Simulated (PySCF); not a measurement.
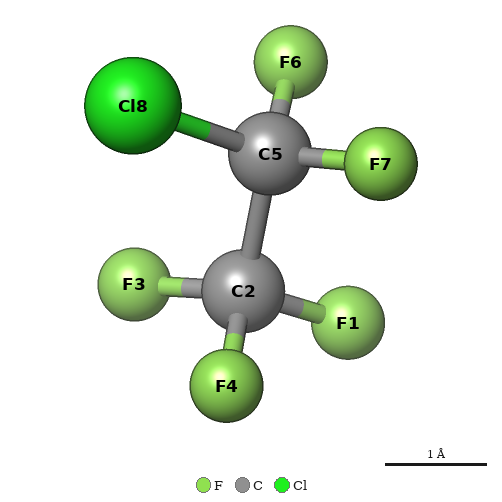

Orthographic view with a scale bar. Computed geometry: PBE0-D3(BJ)/def2-SVP optimisation. No frequency run is at hand to confirm it as a minimum.

Write Cartesian coordinates in Å in the frame of the picture: x to the right, y up, z towards the viewer, origin at the mean of the atomic positions.

```xyz
8
C2ClF5
F    0.94  -1.01  -1.12
C   -0.10  -0.69  -0.36
F   -1.18  -0.63  -1.12
F   -0.27  -1.63   0.55
C    0.17   0.67   0.31
F    0.37   1.58  -0.63
F    1.27   0.57   1.05
Cl  -1.20   1.15   1.32
```

Time and hardware: the PBE0-D3(BJ)/def2-SVP geometry optimisation behind this (8 atoms in its input) took 56 s (wall time) on one thread (processor not recorded).
